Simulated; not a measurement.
# What (KF)2(MgS)1 [001] superlattice, started as rocksalt type distorts into

Wanted: the energy along a soft mode of (KF)2(MgS)1 [001] superlattice, started as rocksalt type and the structure at the end.

Main program and level: unnamed code; DFT LDA, scalar-relativistic, plane waves, PAW.

The structure was built from a prototype and need not be the compound's stable phase.

## Step 1: Set-up

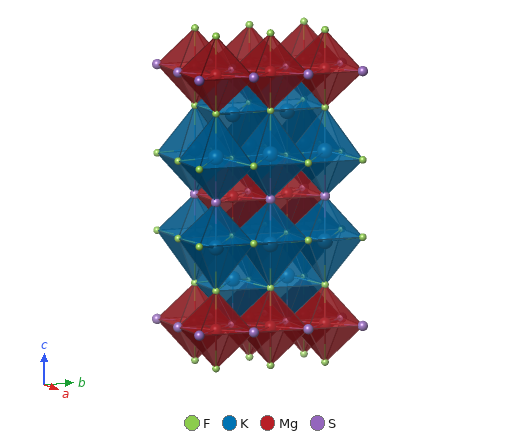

The starting structure, seen slightly off an axis (fluorine green, potassium blue, magnesium red, sulfur purple). 1×2×1 cells are drawn. This picture shows the conventional cell, with its axes. Some periodic images of atoms are drawn too.

Coordinates:

```cif
data_structure
_symmetry_space_group_name_H-M 'P 1'
_symmetry_Int_Tables_number 1
_cell_length_a 3.5863
_cell_length_b 3.5863
_cell_length_c 8.3098
_cell_angle_alpha 102.462
_cell_angle_beta 77.538
_cell_angle_gamma 90.000
_cell_volume 101.78
loop_
_atom_site_label
_atom_site_type_symbol
_atom_site_fract_x
_atom_site_fract_y
_atom_site_fract_z
_atom_site_occupancy
F1 F 0.51475 0.48525 0.97050 1
F2 F 0.81858 0.18142 0.36284 1
K3 K 0.98919 0.01081 0.02163 1
K4 K 0.34415 0.65585 0.31171 1
Mg5 Mg 0.66667 0.33333 0.66667 1
S6 S 0.16667 0.83333 0.66667 1
```

## Step 2: Linear response at the zone centre

The cell comes from relaxations at this level that are not shown. The zone centre is the only wavevector solved here; it holds the modes that light can see, as far as symmetry allows. The response to a homogeneous field gives the Born charges and the dielectric tensor, and its change with displacement the Raman tensors.

input.yaml reads:

```yaml
crystal:
  lattice:
    - [2.5358935417, 2.5358935417, 0.0]
    - [-2.5358935417, 2.5358935417, 0.0]
    - [2.5358935417, 0.0, 7.9134483449]
  atoms:
    - { symbol: F, position: [0.514750962, 0.485249038, -0.029501924] }
    - { symbol: F, position: [0.8185823714, 0.1814176286, 0.3628352573] }
    - { symbol: K, position: [-0.0108135525, 0.0108135525, 0.021627105] }
    - { symbol: K, position: [0.3441468859, 0.6558531141, 0.3117062283] }
    - { symbol: Mg, position: [0.6666666667, 0.3333333333, 0.6666666667] }
    - { symbol: S, position: [0.1666666667, 0.8333333333, 0.6666666667] }
kpoints:
  mp_grid: { grid: [8, 8, 8] }
hamiltonian:
  xc: lda
scf:
  occupations: { method: fixed }
output:
  eigenvalues: true
phonons:
  method: dfpt
  dielectric: true
  rigid_motions: translations
  raman: true
```

Started as:

```console
$ dft run input.yaml --threads 8 --pin off --max-ram 14336MiB --backend cpu --events-out ev --progress --plain --runs-dir out
```

Numbers of over 12 decimals in the logs are rounded to 6 here.

Log:

```text
Warning: crystal.symmetry: narrowed to the stabiliser of the run's FFT grids — unitary ops 16 → 4. A phonons.method: dfpt run fills in the rows of the dynamical matrix that it does not solve by its symmetry operations, which is exact only for operations that map its FFT grids onto themselves: filled in by any other, the frequencies could depend on the order in which like atoms are typed, or, by more than the grids' own error, on where the crystal sits among the grids' points. Excluded: 12 operations. The run can therefore solve more perturbations, solve them on more k-points, or both, and cost more. [rest of the remark cut]
Engine: dft, aarch64-unknown-linux-gnu
Pseudopotentials: kind: paw
Pseudopotential: F, paw, valence charge 7, recommended cutoff 420 eV (normal), F.paw
Pseudopotential: K, paw, valence charge 9, recommended cutoff 420 eV (normal), K.paw
Pseudopotential: Mg, paw, valence charge 10, recommended cutoff 420 eV (normal), Mg.paw
Pseudopotential: S, paw, valence charge 6, recommended cutoff 420 eV (normal), S.paw
Functional definition: SPW92
  exchange = slater_x
  correlation = pw_c
Crystal: 6 atoms, lattice volume = 101.779 Å³
Basis set: ecut = 420 eV, 1971 PW (Γ), exchange–correlation on 48×48×120 points (8 copies of the dense FFT grid, shifted against one another)
Bands: 30, of which v1, the nominal top of the filled ones, is band 24 counted from 1 (23 counted from 0)
Symmetry: 16 space group operations
k-points: 260 of 512 (irreducible under 1 space group operation, time reversal used)
Non-local potential: F, projectors of the file, l = 0: 2, l = 1: 2, l = 2: 1
Non-local potential: K, projectors of the file, l = 0: 3, l = 1: 2, l = 2: 2
Non-local potential: Mg, projectors of the file, l = 0: 3, l = 1: 2, l = 2: 1
Non-local potential: S, projectors of the file, l = 0: 2, l = 1: 2, l = 2: 2
PAW form: soft (Blöchl's): semilocal exchange-correlation on the pseudo side does not see the compensation charge
PAW frozen core: F, regenerated for the run's functional, and the local potential with it (the file was generated under x = pbe(κ = 0.804, μ = 0.219515), c = pbe(β = 0.066725))
PAW frozen core: K, regenerated for the run's functional, and the local potential with it (the file was generated under x = pbe(κ = 0.804, μ = 0.219515), c = pbe(β = 0.066725))
PAW frozen core: Mg, regenerated for the run's functional, and the local potential with it (the file was generated under x = pbe(κ = 0.804, μ = 0.219515), c = pbe(β = 0.066725))
PAW frozen core: S, regenerated for the run's functional, and the local potential with it (the file was generated under x = pbe(κ = 0.804, μ = 0.219515), c = pbe(β = 0.066725))
PAW one-centre angular grid: F, 110 points (default); XC on 64 Gauss nodes
PAW one-centre angular grid: K, 110 points (default); XC on 64 Gauss nodes
PAW one-centre angular grid: Mg, 110 points (default); XC on 64 Gauss nodes
PAW one-centre angular grid: S, 110 points (default); XC on 64 Gauss nodes
Initial density: superposition of atomic densities (neutral atoms: chi_scale 0, normalization atom), corrected by the library's trained network
Initial wavefunctions: pseudopotential atomic-orbital guess
Functional: x = slater, c = lda
SCF iter   1: F=—  HF=-7359.172639 eV  |F-HF|=—  |Δ(HF+E_count)|=         —  Δρ=1.41e-2  dr2=1.47e-1  ethr=1.77e-3  ⟨swp⟩=4.8  Hψ=30329  notcnv=0  defer=789
preconditioner: auto → Resta (q_TF=auto, 2.407 Å⁻¹)  ε∞=3.3  [insulator: Δε(μ)=2.990 eV  Ē_g=14.647 eV  n_scr=22 (ndim 8)  ℏωp=22.1 eV  f_vac=0.032  ε∞_Penn≈3.3]
SCF iter   2: F=—  HF=-7359.131476 eV  |F-HF|=—  |Δ(HF+E_count)|=   4.12e-2  Δρ=5.42e-3  dr2=1.46e-2  ethr=3.07e-4  ⟨swp⟩=2.0  Hψ=15207  notcnv=0  defer=1016
SCF iter   3: F=—  HF=-7359.127499 eV  |F-HF|=—  |Δ(HF+E_count)|=   3.98e-3  Δρ=2.16e-3  dr2=3.65e-3  ethr=3.03e-5  ⟨swp⟩=2.0  Hψ=12857  notcnv=0  defer=1039
SCF iter   4: F=—  HF=-7359.126632 eV  |F-HF|=—  |Δ(HF+E_count)|=   8.66e-4  Δρ=8.31e-4  dr2=6.28e-4  ethr=7.61e-6  ⟨swp⟩=1.9  Hψ=7839  notcnv=0  defer=1038
SCF iter   5: F=—  HF=-7359.126458 eV  |F-HF|=—  |Δ(HF+E_count)|=   1.74e-4  Δρ=1.36e-4  dr2=2.48e-5  ethr=1.31e-6  ⟨swp⟩=3.0  Hψ=13592  notcnv=0  defer=824
SCF iter   6: F=—  HF=-7359.126457 eV  |F-HF|=—  |Δ(HF+E_count)|=   1.18e-6  Δρ=2.26e-5  dr2=6.60e-7  ethr=5.16e-8  ⟨swp⟩=2.9  Hψ=11569  notcnv=0  defer=471
SCF iter   7: F=—  HF=-7359.126457 eV  |F-HF|=—  |Δ(HF+E_count)|=   6.05e-7  Δρ=5.45e-6  dr2=2.38e-8  ethr=1.37e-9  ⟨swp⟩=2.1  Hψ=13493  notcnv=0  defer=443
SCF iter   8: F=—  HF=-7359.126457 eV  |F-HF|=—  |Δ(HF+E_count)|=   3.83e-9  Δρ=9.38e-7  dr2=8.36e-10  ethr=4.96e-11  ⟨swp⟩=2.0  Hψ=11786  notcnv=0  defer=443
SCF iter   9: F=-7359.126457 eV  HF=-7359.126457 eV  |F-HF|=1.09e-11  |Δ(HF+E_count)|=  3.64e-11  Δρ=1.85e-7  dr2=3.14e-11  ethr=1.00e-12  ⟨swp⟩=13.0  Hψ=55307  notcnv=0
SCF 1 converged in 9 iterations: F = -7359.126457 eV  dr2 = 3.14e-11
  greatest PAW one-centre occupation: 1.000 electrons in one spin orbital (limit 2), on the Mg atom at site 4 (counted from 0), in its partial waves of l = 0
NSCF: frozen V_eff on 3 k-points
DFPT response loops at Γ: preconditioner auto → Resta (q_TF=auto, 2.407 Å⁻¹)  ε∞=4.4 (no band partly filled); β = 1.00, the filter's whole step (`scf.mixing.beta` (0.50) is not read by the response loops at its default; to damp them type it under 1.00, their step now; it binds the ground state too); Broyden in place of MSR1
── the response to a field inside a basis, on 12×12×8 k-points: an SCF that follows is theirs, and a resumed run solves both again ──
Bands: 25, of which v1, the nominal top of the filled ones, is band 24 counted from 1 (23 counted from 0)
k-points: 312 of 1152 (irreducible under 4 space group operations)
Initial density: handed on by an earlier stage of this run
Initial wavefunctions: pseudopotential atomic-orbital guess (no wavefunctions were taken with the density)
Eigensolver: Dense (312 Hₖ)
SCF iter   1: F=—  HF=-7359.110463 eV  |F-HF|=—  |Δ(HF+E_count)|=         —  Δρ=4.88e-4  dr2=5.67e-5  ethr=1.00e-1
preconditioner: auto → Resta (q_TF=auto, 2.407 Å⁻¹)  ε∞=3.7  [insulator: Δε(μ)=3.290 eV  Ē_g=13.339 eV  n_scr=22 (ndim 8)  ℏωp=22.1 eV  f_vac=0.023  ε∞_Penn≈3.7]
SCF iter   2: F=—  HF=-7359.110443 eV  |F-HF|=—  |Δ(HF+E_count)|=   1.97e-5  Δρ=1.61e-4  dr2=1.68e-5  ethr=1.18e-7
SCF iter   3: F=—  HF=-7359.110440 eV  |F-HF|=—  |Δ(HF+E_count)|=   3.50e-6  Δρ=9.10e-5  dr2=2.31e-6  ethr=3.50e-8
SCF iter   4: F=—  HF=-7359.110439 eV  |F-HF|=—  |Δ(HF+E_count)|=   8.45e-7  Δρ=5.49e-6  dr2=1.96e-8  ethr=4.82e-9
[...]
DFPT response loops at Γ: mixed as the last ones told, above
SCF converged after 9 iterations
Free energy (F): -7359.126457 eV
Harris-Foulkes:  -7359.126457 eV  (|F-HF|=1.09e-11)
Internal energy: -7359.126457 eV  (E = F + TS)
E sigma→0 (E₀):  -7359.126457 eV
Fermi energy:    5.562842 eV
--- Per-component energies (eV) ---
  E_band       = -555.773591
  E_kinetic    = 1108.307821
  E_local      = -3755.468889  (includes V_loc(G=0)·N_el)
  E_nonlocal   = 307.823049
  E_hartree    = 1336.790804
  E_xc         = -551.483994
  E_vxc        = -660.028515  (∫ρ·V_xc dr)
  E_paw        = -2700.815592  (= ΣΔE_a)
  E_vpaw       = -229.992462  (= ΣTr[D̂ρ^β])
  E_aug_tail   = 0.004029  (compensation charges beyond the density's cutoff)
  E_ewald      = -3105.328863
  E_core_change = 1.045180  (= ΣΔE_core)
  E_smearing   = -0.000000  (= −TS)
  E_closure    = -0.000000  (closes the sum)
  Σ components = -7359.126457   (vs F -7359.126457, Δ=0.00e0)
--- Band table (eV; the first three rows and the last of 260) ---
  k-point 0: bands = [... 20 lower, 2.1872, 4.5970, 5.2370, 5.2370, 8.6583, 10.3593, 10.4858, 10.9864, ... 2 higher]
  k-point 1: bands = [... 20 lower, 2.1854, 4.5359, 5.2354, 5.2354, 8.7420, 10.3057, 10.3766, 11.0917, ... 2 higher]
  k-point 2: bands = [... 20 lower, 2.1800, 4.3908, 5.2315, 5.2315, 8.9594, 10.1383, 10.2112, 11.3371, ... 2 higher]
  k-point 259: bands = [... 20 lower, 2.0594, 2.9834, 2.9975, 5.3815, 8.8997, 10.1789, 10.8534, 11.6932, ... 2 higher]
--- Phonons (Γ-DFPT): 12 representative perturbations + reference, on 260 of 512 k-points (Σ response iterations 38) ---
  ASR residual: 1.682e-4 → 0.000e0 eV/Å²; symmetrization residual: 1.621e-5 eV/Å²
  The last average, over the group as it would stand without the narrowing to the FFT grids, took up to 4.724e-6 eV/Å² of the zone centre's force constants
  ASR residual per site (eV/Å²): 1.17e-4 1.17e-4 5.58e-5 5.58e-5 1.79e-5 1.68e-4
  Γ frequencies (cm⁻¹): -147.84 0.00 0.00 0.00 83.22 83.22 100.94 100.94 156.23 222.60 232.19 232.19 232.46 232.46 240.19 276.64 276.64 296.11
  ε∞ (high-frequency dielectric tensor):
        3.259574    -0.000000     0.000000
       -0.000000     3.259574     0.000000
        0.000000     0.000000     2.832258
  softest optical mode at Γ: -147.84 cm⁻¹; the repairs (sum rule, projections) moved no ω² at Γ by more than (2.68 cm⁻¹)²
  Born effective charges Z* (e; rows j = field, columns β = displacement):
    site 0:
        -1.23654    0.00000   -0.00000
        -0.00000   -1.23654   -0.00000
         0.00000   -0.00000   -1.45892
    site 1:
        -1.23654    0.00000   -0.00000
        -0.00000   -1.23654    0.00000
        -0.00000    0.00000   -1.45892
    site 2:
         1.12552    0.00000   -0.00000
        -0.00000    1.12552   -0.00000
        -0.00000   -0.00000    1.28212
    site 3:
         1.12552    0.00000    0.00000
        -0.00000    1.12552   -0.00000
         0.00000   -0.00000    1.28212
    site 4:
         2.50970    0.00000    0.00000
        -0.00000    2.50970   -0.00000
        -0.00000   -0.00000    1.40443
    site 5:
        -2.28765   -0.00000    0.00000
         0.00000   -2.28765   -0.00000
        -0.00000   -0.00000   -1.05082
  Z* charge neutrality: 4.059e-3 e pre-enforcement
  solved inside a basis spanned on kpoints, on 12×12×8 k-points: ε∞ is read to err by 1.1e-2, Z* by 1.2e-2 e (field_mesh: kpoints solves on kpoints); Z* is corrected for what the basis lacks
  Raman tensors (in the event stream and the table raman_tensors.tsv): an entry may err by 1.5e-1 Å², one of the second-order susceptibility by 8.2e-20 pm/V (basis, points and sum rule); their sum over the sites missed zero by 1.110e-16 Å² ahead of its enforcement
  optical modes at Γ without the LO–TO term, one row a degenerate level:
      ω (cm⁻¹)  modes    IR ((D/Å)²/amu)  static Raman (Å⁴/amu)  depolarisation
       -147.84      1             6.8877                 0.0000               —
         83.22      2             0.0000                 0.4770           0.750
        100.94      2             0.6238                 0.0000               —
        156.23      1             0.0000                 5.5470           0.669
        222.60      1             1.4388                 0.0000               —
        232.19      2             0.0000                 0.0135           0.750
        232.46      2            10.9565                 0.0000               —
        240.19      1             0.0000                 2.9523           0.406
        276.64      2            18.3263                 0.0000               —
        296.11      1             1.4498                 0.0000               —
  optical modes at Γ + LO–TO along q̂ = [1.0000, 0.0000, 0.0000]:
      ω (cm⁻¹)  modes    IR ((D/Å)²/amu)  static Raman (Å⁴/amu)  depolarisation
       -147.84      1             6.8877                 0.0000               —
         83.22      2             0.0000                 0.4770           0.750
        100.94      1             0.3119                 0.0000               —
        104.54      1             0.0419                 0.0000               —
        156.23      1             0.0000                 5.5470           0.669
        222.60      1             1.4388                 0.0000               —
        232.19      2             0.0000                 0.0135           0.750
        232.46      1             5.4783                 0.0000               —
        240.19      1             0.0000                 2.9523           0.406
        247.63      1             0.1692                 0.0000               —
        276.64      1             9.1631                 0.0000               —
        296.11      1             1.4498                 0.0000               —
        405.76      1            14.7422                 0.0000               —
  optical modes at Γ + LO–TO along q̂ = [0.0000, 1.0000, 0.0000]:
      ω (cm⁻¹)  modes    IR ((D/Å)²/amu)  static Raman (Å⁴/amu)  depolarisation
       -147.84      1             6.8877                 0.0000               —
         83.22      2             0.0000                 0.4770           0.750
        100.94      1             0.3119                 0.0000               —
        104.54      1             0.0419                 0.0000               —
        156.23      1             0.0000                 5.5470           0.669
        222.60      1             1.4388                 0.0000               —
        232.19      2             0.0000                 0.0135           0.750
        232.46      1             5.4783                 0.0000               —
        240.19      1             0.0000                 2.9523           0.406
        247.63      1             0.1692                 0.0000               —
        276.64      1             9.1631                 0.0000               —
        296.11      1             1.4498                 0.0000               —
        405.76      1            14.7422                 0.0000               —
  optical modes at Γ + LO–TO along q̂ = [0.0000, 0.0000, 1.0000]:
      ω (cm⁻¹)  modes    IR ((D/Å)²/amu)  static Raman (Å⁴/amu)  depolarisation
         83.22      2             0.0000                 0.4770           0.750
        100.94      2             0.6238                 0.0000               —
        116.31      1             2.6577                 0.0000               —
        156.23      1             0.0000                 5.5470           0.669
        232.19      2             0.0000                 0.0135           0.750
        232.46      2            10.9565                 0.0000               —
        240.19      1             0.0000                 2.9523           0.406
        250.01      1             1.5437                 0.0000               —
        276.64      2            18.3263                 0.0000               —
        334.18      1             5.5748                 0.0000               —
```

The job ended after 35 min (8 threads of Arm Neoverse N1, shared host; peak memory 4.7 GiB; 3.3 h of CPU time).

Numbers from this step:

* gap on the k-mesh: 3.095 eV
* volume per atom: 16.96 Å³
* sum-rule residual before enforcement: 1.68e-4 eV/Å²
* miss of the charge sum rule: 0.004059 e
* estimated error of the dielectric tensor: 0.01074
* estimated error of the Born charges: 0.01180 e
* point group: 4/mmm
* highest optical mode at the zone centre (no LO-TO term): 296.1 cm⁻¹
* lowest optical zone-centre mode: -147.8 cm⁻¹
* mean high-frequency dielectric constant: 3.117
* largest Born charge (third of the trace): 2.141 e
* top of the zone-centre spectrum with the field: 405.8 cm⁻¹

Without the LO-TO term. Patterns of degenerate modes are one choice out of their space. The modes at Γ (shares of kinetic energy by element, %) (negative means imaginary):

```
mode  frequency (cm⁻¹)  symmetry  F %  K %  Mg %  S %
   1            -147.8       A2u   46    0    53    0
   2               0.0  acoustic   22   45    14   19
   3               0.0  acoustic   22   45    14   19
   4               0.0  acoustic   22   45    14   19
   5              83.2        Eg   24   76     0    0
   6              83.2        Eg   24   76     0    0
   7             100.9        Eu    1   35    23   41
   8             100.9        Eu    1   35    23   41
   9             156.2       A1g   70   30     0    0
  10             222.6       A2u   30   37    32    2
  11             232.2        Eg   76   24     0    0
  12             232.2        Eg   76   24     0    0
  13             232.5        Eu   77   19     2    2
  14             232.5        Eu   77   19     2    2
  15             240.2       A1g   30   70     0    0
  16             276.6        Eu    0    0    61   39
  17             276.6        Eu    0    0    61   39
  18             296.1       A2u    2   17     1   80
```

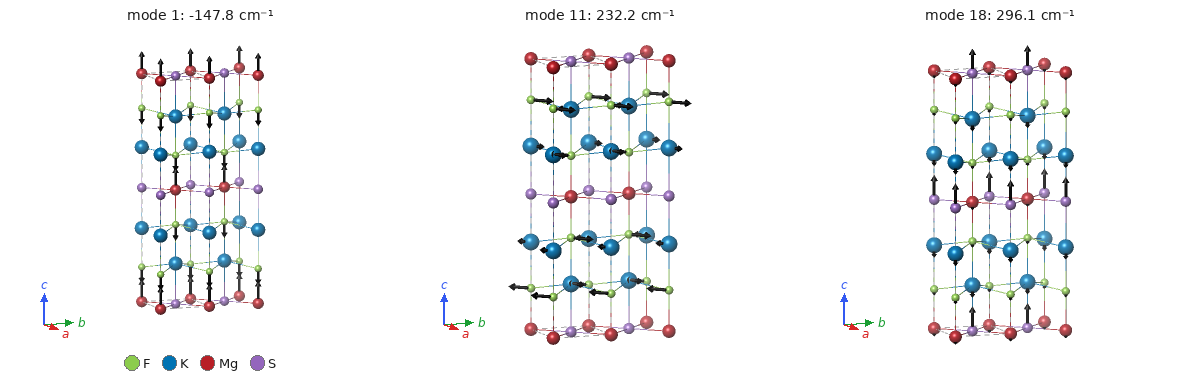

Displacement patterns of modes 1, 11 and 18 at Γ; arrows are exaggerated. 1×2×1 conventional cells are drawn. Some periodic images of atoms are drawn too.

Before it was imposed, the acoustic sum rule was missed by 1.7e-4 eV/Å² and the charge sum rule by 0.0041 e. Small misses are needed for a sound result but don't prove that mesh and cutoff are converged. The lowest optical mode is imaginary, 147.8i cm⁻¹, so the energy falls along it.

## Step 3: The mode frozen in, largest atomic shift 0 Å

The mode followed lies at Γ with frequency 147.8i cm⁻¹, the softest among the wavevectors solved. At small amplitude the distorted cell has space group no. 107 by a symmetry search on the positions. The undistorted cell that holds it gives the zero of energy on the same k mesh.

input.yaml reads:

```yaml
crystal:
  lattice:
    - [2.5358935417, 2.5358935417, 0.0]
    - [-2.5358935417, 2.5358935417, 0.0]
    - [2.5358935417, 0.0, 7.9134483449]
  atoms:
    - { symbol: F, position: [0.514750962, 0.485249038, 0.970498076] }
    - { symbol: F, position: [0.8185823714, 0.1814176286, 0.3628352573] }
    - { symbol: K, position: [0.9891864475, 0.0108135525, 0.021627105] }
    - { symbol: K, position: [0.3441468859, 0.6558531141, 0.3117062283] }
    - { symbol: Mg, position: [0.6666666667, 0.3333333333, 0.6666666667] }
    - { symbol: S, position: [0.1666666667, 0.8333333333, 0.6666666667] }
kpoints:
  mp_grid: { grid: [8, 8, 8] }
hamiltonian:
  xc: lda
scf:
  occupations: { method: gaussian, width: 0.02 }
output:
  forces: true
  stress: true
  eigenvalues: true
```

Log:

```text
[...]
Crystal: 6 atoms, lattice volume = 101.779 Å³
Basis set: ecut = 420 eV, 1971 PW (Γ)
Bands: 30, of which v1, the nominal top of the filled ones, is band 24 counted from 1 (23 counted from 0)
Symmetry: 16 space group operations
[...]
k-points: 59 of 512
[...]
k-point 0: bands = [... 20 lower, 2.1872, 4.5971, 5.2372, 5.2372, 8.6583, 10.3593, 10.4858, 10.9865, ... 1 higher]
  k-point 1: bands = [... 20 lower, 2.1854, 4.5360, 5.2356, 5.2356, 8.7421, 10.3056, 10.3767, 11.0917, ... 1 higher]
  k-point 2: bands = [... 20 lower, 2.1800, 4.3909, 5.2317, 5.2317, 8.9594, 10.1383, 10.2111, 11.3372, ... 1 higher]
  k-point 58: bands = [... 20 lower, 2.0301, 2.9905, 2.9905, 5.3797, 8.9063, 10.4255, 10.4255, 12.3849, ... 1 higher]
[key lines of the parts left out:]
SCF converged after 7 iterations
Free energy (F): -7359.126452 eV
Fermi energy:    7.110841 eV
P = ⅓ Tr σ = -0.0003 GPa (-0.003 kbar)
```

Run time: 2.6 s. Hardware: 8 threads; peak memory 0.52 GiB.

This step gave:

| Item | Value |
| --- | --- |
| pressure | -3.02e-4 GPa |
| energy from the undistorted cell | 0 meV/atom |

At this level the gap is 3.10 eV on the k-mesh of the self-consistent run, which can miss the band edges.

[end of part 1 of 3]

[Logs are printed without paths, hosts, clocks, repeated set-up lines and the standing remarks that a program may print on its own settings, such as how far it seeks lower states.]

[Hosts, paths, dates, database ids (printed as entryN), source tags and the programs' standing remarks are cut or masked in the printed files.]
